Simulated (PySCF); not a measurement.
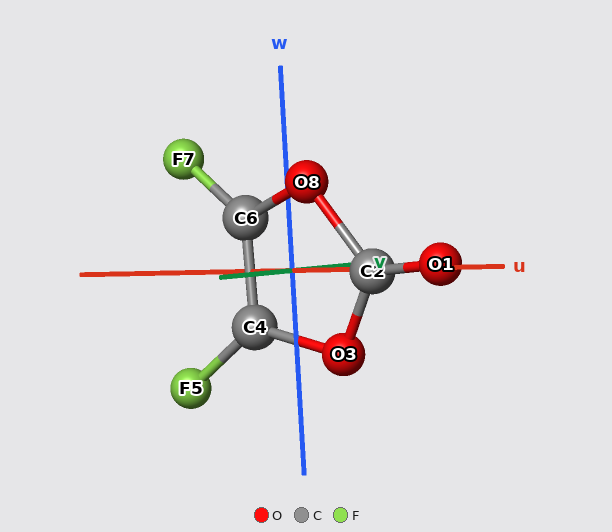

The lines u, v and w are the principal axes of the static dipole polarisability. Geometry: a distorted geometry made from a computed GFN2-xTB structure, not a minimum. Computed with CAM-B3LYP/def2-SVPD (PySCF 2.14.0).

Question: Along which axis is the molecule most polarisable, and along which least?

Answer: Most along u (nearly parallel to the O1–C2 bond), least along v.

Question: Give the three principal values.

Answer: u 60.3, v 29.3, w 45.1 bohr³; mean 44.9, anisotropy 26.8 bohr³.

Time and hardware: the TDDFT CAM-B3LYP/def2-SVPD run behind this (8 atoms in its input) took 24 s (wall time) on one thread (processor not recorded).
